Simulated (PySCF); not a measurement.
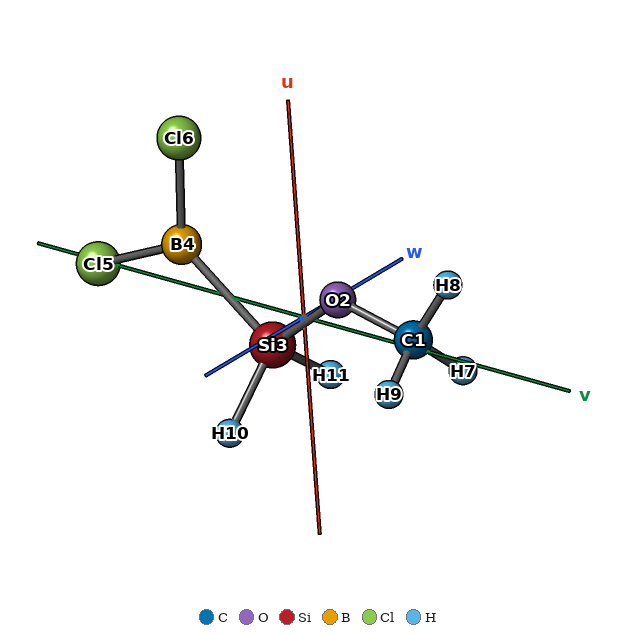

The lines u, v and w are the principal axes of the static dipole polarisability. Computed geometry: GFN2-xTB optimisation. No frequency run is at hand to confirm it as a minimum. Method: PBE0/def2-SVPD (PySCF 2.14.0).

Along which axis is the molecule most polarisable, and along which least?

Most along v (close to the long direction C1···Cl5), least along w.

Give the three principal values.

u 88.9, v 98.1, w 65.3 bohr³; mean 84.1, anisotropy 29.3 bohr³.

The geometry is semi-empirical. Around B, Si such bond lengths and angles can be off by a tenth of an ångström or more and by several degrees, and values that hang on the shape move with them.

The TDDFT PBE0/def2-SVPD run behind this (11 atoms in its input) needed 18 s (wall time) on one thread of Arm Neoverse V2, with a peak memory of 0.73 GiB. The host was shared with other jobs, which can slow a run.
